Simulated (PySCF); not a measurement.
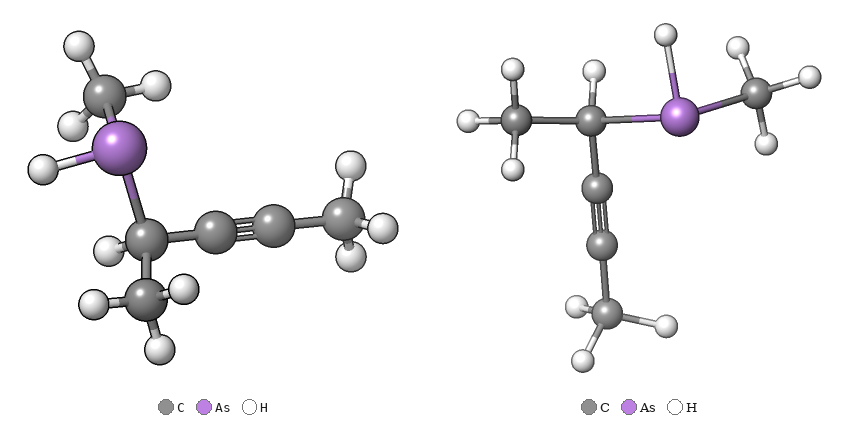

Two views of one molecule.

The geometry was computed by an optimisation with GFN2-xTB. No frequency run is at hand to confirm it as a minimum.

Identify the structure.

The molecule is C6H11As. Its SMILES string is `CC#C[C@@H](C)[AsH]C`. It has no ring. Among its groups: alkyne. The point group is C1. Coordination: 4 C tetrahedral; 2 C linear; 1 As trigonal pyramidal.

The parts below concern this one geometry. Atoms keep their numbers from picture to picture.

NMR shielding

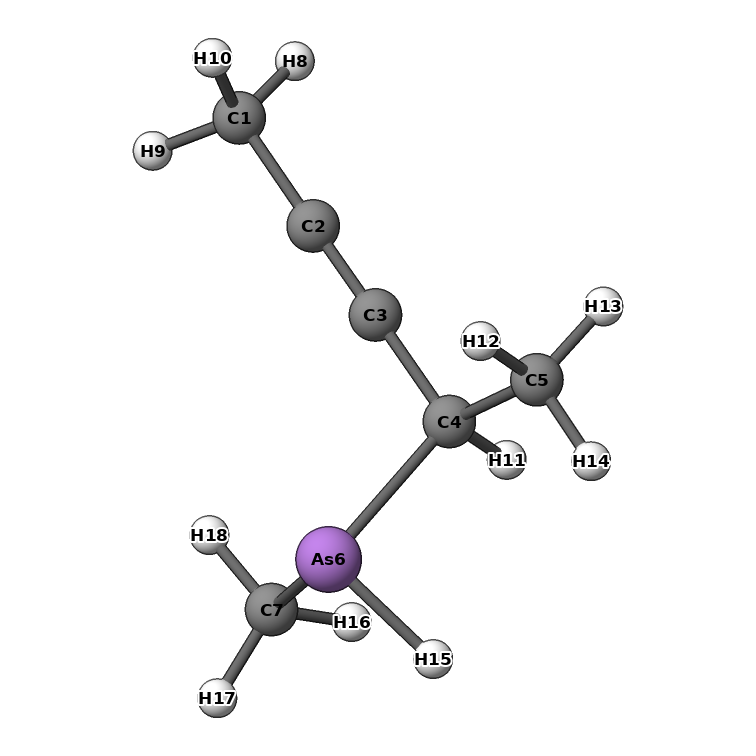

The questions are on isotropic NMR shieldings of the C atoms. No frequency run is at hand to confirm it as a minimum. Properties computed with GIAO PBE0/pcSseg-1 NMR shielding, non-relativistic, gas phase (PySCF 2.14.0).

Give the isotropic NMR shieldings of the C atoms atom by atom.

```csv
atom,σ (ppm)
C1,181.9
C2,102.0
C3,98.1
C4,159.6
C5,163.6
C7,179.9
```

Dipole moment

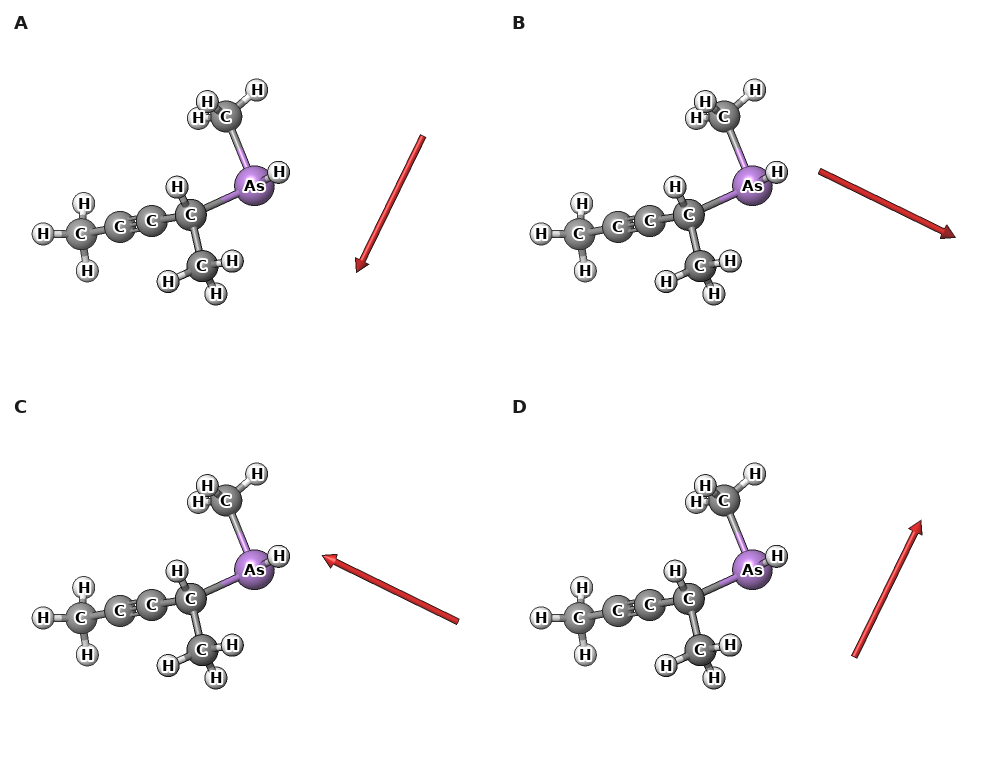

The same molecule four times, each with an arrow. No frequency run is at hand to confirm it as a minimum. Level of theory: PBE0/pcSseg-1, gas phase (PySCF 2.14.0).

Question: Which arrow points along the dipole moment, from the negative to the positive end?

Answer: C. The dipole moment is 1.03 D.

Charges

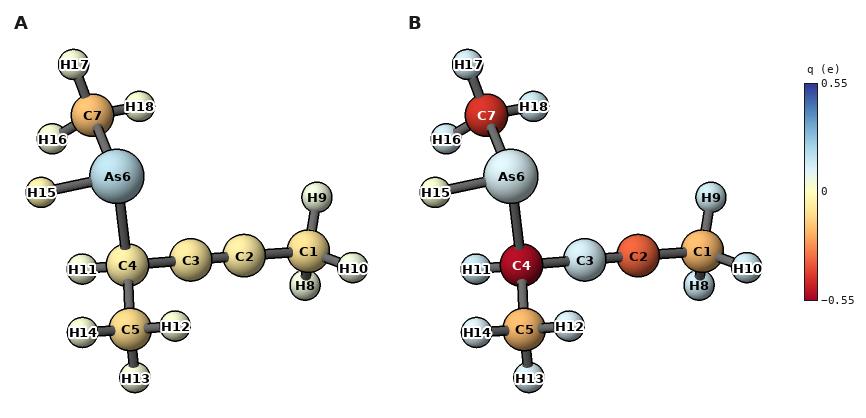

Atomic charges of one calculation by 2 schemes, on one colour scale. No frequency run is at hand to confirm it as a minimum. Method: PBE0/pcSseg-1 (PySCF 2.14.0).

Question: The schemes are Hirshfeld, Mulliken. Which panel shows which?

Answer: A Hirshfeld, B Mulliken.

List the charges (e), one line for each set of equivalent atoms.

```tsv
atom	Hirshfeld	Mulliken
C1	−0.10	−0.19
C2	−0.06	−0.34
C3	−0.07	0.13
C4	−0.06	−0.51
C5	−0.12	−0.19
As6	0.18	0.12
C7	−0.18	−0.43
H8	0.06	0.14
H9	0.06	0.14
H10	0.06	0.15
H11	0.04	0.16
H12	0.04	0.12
H13	0.04	0.13
H14	0.04	0.11
H15	−0.04	0.03
H16	0.04	0.13
H17	0.04	0.14
H18	0.04	0.15
```

Quadrupole coupling

No frequency run is at hand to confirm it as a minimum. Electric field gradients from the ground-state density, PBE0/pcSseg-1 (PySCF 2.14.0), non-relativistic apart from any core potentials.

Give the largest field-gradient component, the quadrupole coupling constant and the asymmetry for 75As at As6 (Q = 314 mb).

| atom | V_zz (a.u.) | e²qQ/h (MHz) | η |
| --- | --- | --- | --- |
| As6 | −2.757 | −203.4 | 0.16 |

Mulliken values depend strongly on the basis set and can even reverse the polarity of a bond. The geometry is semi-empirical. Around As such bond lengths and angles can be off by a tenth of an ångström or more and by several degrees, and values that hang on the shape move with them.

Cost: the PBE0/pcSseg-1 NMR shielding run behind this (18 atoms in its input) took 34 s (wall time) on one thread (processor not recorded).
